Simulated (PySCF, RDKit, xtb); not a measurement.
# CH3BF2: from the formula to a structure

Only the formula CH3BF2 is given. Aim: find the structure of lowest free energy at 298.15 K, then its properties.

Plan: many cheap relaxations first (GFN2-xTB), then density-functional screening, relaxation at B3LYP/6-31G*, vibrations and a final energy. The numbers are computed, not measured.

1 further run of the same task is left out (set aside as unsound or not needed).

## 1. Possible bonding patterns

All bonding patterns within simple valence rules are listed by program: one Lewis structure each, at most two rings and one unusual centre or charged pair. O–O, O–halogen and N–halogen bonds and N–N–N chains are not drawn. That gives 6 candidates.

| label | SMILES | spin |
| --- | --- | --- |
| c239 | [BH3-][C+](F)F | singlet |
| c287 | CB(F)F | singlet |
| c385 | FBCF | singlet |
| c531 | BC(F)F | singlet |
| c707 | F[BH2-][CH+]F | singlet |
| c746 | [CH2+][BH-](F)F | singlet |

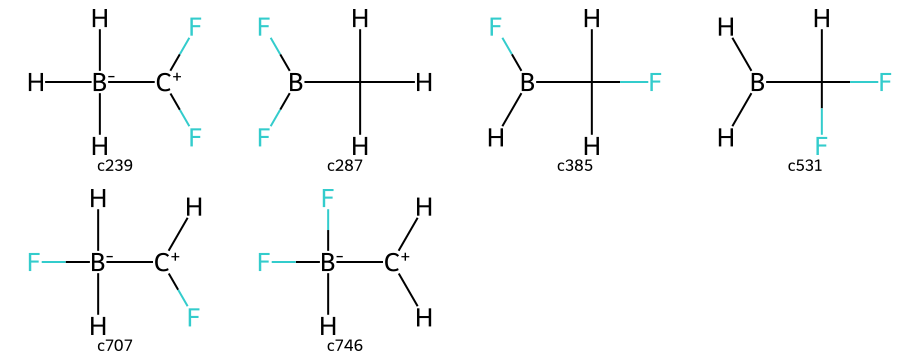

Structural formulas of the candidates.

Candidates are built by distance geometry, with a force field where one applies, in up to four conformers (letters a to d). 14 starts with atoms placed at random are added, to find patterns that the rules miss.

## 2. Cheap relaxation of all starts

All 21 starts are relaxed the same way. One of them, c498 (atoms placed at random), in full:

Input file start.xyz:

```xyz
7
c498
C      1.069410     0.140750     0.129830
B     -0.155590    -1.203860    -0.255070
F     -0.236840     1.309610     0.001450
F      1.170130     0.633940     1.773280
H     -0.912310     0.630770     0.478150
H      1.885780     0.470350     1.012070
H      1.902410     0.658820    -0.217890
```

Launch:

```
$ xtb start.xyz --gfn 2 --opt
```

Standard output, shortened:

```text
* xtb version 6.7.1
[...]
          :  # basis functions                  19          :
[...]
          :  # electrons                        24          :
[...]
          :  Hamiltonian                  GFN2-xTB          :
[...]
          :  net charge                          0          :
          :  unpaired electrons                  0          :
[...]
   *** convergence criteria satisfied after 17 iterations ***
[...]
   *** GEOMETRY OPTIMIZATION CONVERGED AFTER 152 ITERATIONS ***
[...]
   *** convergence criteria satisfied after 3 iterations ***
[...]
         ::                     SUMMARY                     ::
         :::::::::::::::::::::::::::::::::::::::::::::::::::::
         :: total energy             -14.328201255212 Eh    ::
         :: gradient norm              0.000616099886 Eh/a0 ::
         :: HOMO-LUMO gap              3.748122967777 eV    ::
         ::.................................................::
         :: SCC energy               -14.451424457671 Eh    ::
         :: -> isotropic ES            0.054119995848 Eh    ::
         :: -> anisotropic ES          0.002947775698 Eh    ::
         :: -> anisotropic XC         -0.002833189178 Eh    ::
         :: -> dispersion             -0.001707729964 Eh    ::
         :: repulsion energy           0.123223202459 Eh    ::
         :: add. restraining           0.000000000000 Eh    ::
         :: total charge               0.000000000000 e     ::
         :::::::::::::::::::::::::::::::::::::::::::::::::::::
[...]
        12        2.0000           -0.3829282             -10.4200 (HOMO)
        13                         -0.2451872              -6.6719 (LUMO)
[...]
          | TOTAL ENERGY              -14.328201255212 Eh   |
          | GRADIENT NORM               0.000616099886 Eh/α |
          | HOMO-LUMO GAP               3.748122967777 eV   |
           -------------------------------------------------
[...]
```

## 3. What the search left

20 of the 21 relaxations converged; the search merged 11 into others by its test of bonds and energy. 9 distinct structures remain:

| label | start | SMILES after | spin | energy (kcal/mol) | note |
| --- | --- | --- | --- | --- | --- |
| c746a | drawn | CB(F)F | singlet | 0.0 | bonds changed |
| c369 | random and drawn | FBCF | singlet | 38.4 |  |
| c385b | drawn and random | FBCF | singlet | 40.6 |  |
| c308 | random and drawn | BC(F)F | singlet | 75.5 |  |
| c889 | random | C=BF.F | singlet | 82.1 | fell apart |
| c498 | random | C=BF.F | singlet | 85.8 | fell apart |
| c002 | random | [F][CH][BH][FH] ‡ | singlet | 115.3 |  |
| c551 | random | F.[H]/B=C/F | singlet | 123.5 | fell apart |
| c312 | random | [BH2][F][CH][F] ‡ | singlet | 127.8 |  |

‡ marks the bonded skeleton alone, with all bonds drawn single: no Lewis structure was assigned that passes a check against the bond lengths.

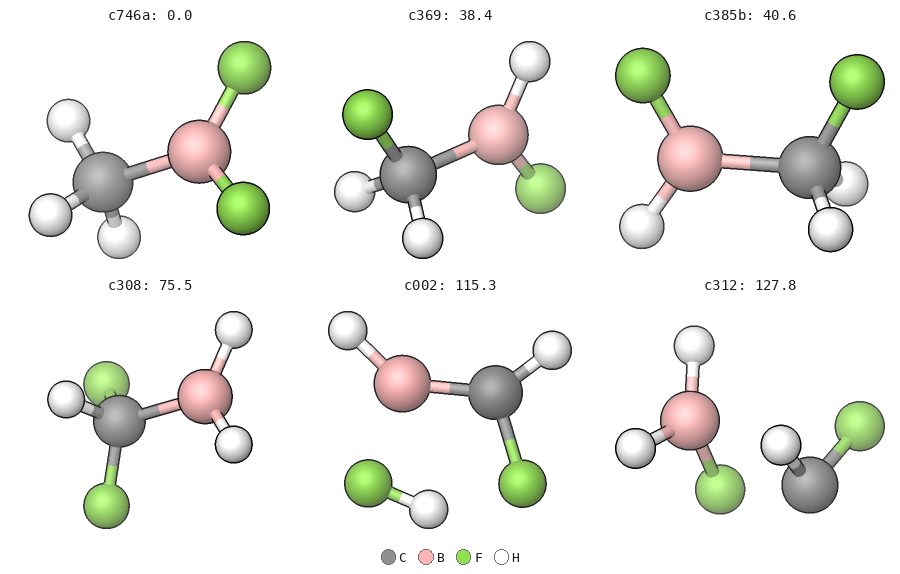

The 6 lowest minima that did not fall apart, with their GFN2-xTB energies in kcal/mol.

## 4. Single points on the low minima

A choice of the minima (the low ones first, few conformers of a pattern, up to a cap) and the lowest that fell apart get a single point at r2SCAN-D4/def2-SVP on the tight-binding geometry, and one at HF/STO-3G for comparison. Some singlets are also tried as triplets at the same geometry (label ending in t). The first, c746a:

Input file input.py:

```python
# CB(F)F
from pyscf import gto, dft

mol = gto.M(
    atom=[
    ('C', (0.366718, -0.177101, -0.886795)),
    ('B', (1.037587, 1.145181, -0.369366)),
    ('F', (2.328000, 1.388363, -0.488422)),
    ('F', (0.369856, 2.121440, 0.212056)),
    ('H', (-0.638945, -0.305058, -0.499422)),
    ('H', (0.303670, -0.165641, -1.973749)),
    ('H', (0.958390, -1.049895, -0.622710)),
],
    verbose=3,
    spin=0,
    basis='def2-svp',
    max_memory=3720,
)

ks = dft.RKS(mol)
ks.xc = 'r2scan'
ks = ks.density_fit(auxbasis='def2-universal-jkfit')
ks.grids.level = 3
ks.disp = 'd4'
ks.max_cycle = 100
ks.conv_tol = 1e-09
ks.kernel()
if not ks.converged:
    ks = ks.newton().run(ks.mo_coeff, ks.mo_occ)

energy = ks.e_tot
print('E(%s) = %.9f' % ('R2SCAN', energy))
```

Launch:

```
$ OMP_NUM_THREADS=2 python input.py
```

Standard output:

```text
converged SCF energy = -264.251840175194
E(R2SCAN) = -264.251840175
```

It took 5.1 s on 2 threads of Arm Neoverse V1, shared host; peak memory 0.34 GiB.

Relative energies in kcal/mol, each column from its lowest structure that stays in one piece:

| label | SMILES | spin | GFN2-xTB | HF/STO-3G | r2SCAN-D4/def2-SVP |
| --- | --- | --- | --- | --- | --- |
| c746a | CB(F)F | singlet | 0.0 | 0.0 | 0.0 |
| c385b | FBCF | singlet | 40.6 | 57.5 | 67.1 |
| c369 | FBCF | singlet | 38.4 | 58.3 | 67.4 |
| c889 | C=BF.F | singlet | 82.1 | 142.8 | 97.0 |
| c308 | BC(F)F | singlet | 75.5 | 106.8 | 118.6 |
| c746at | CB(F)F | triplet | – | – | 181.5 |
| c385bt | FBCF | triplet | – | – | 191.2 |

(Part 1 of 4 ends here.)
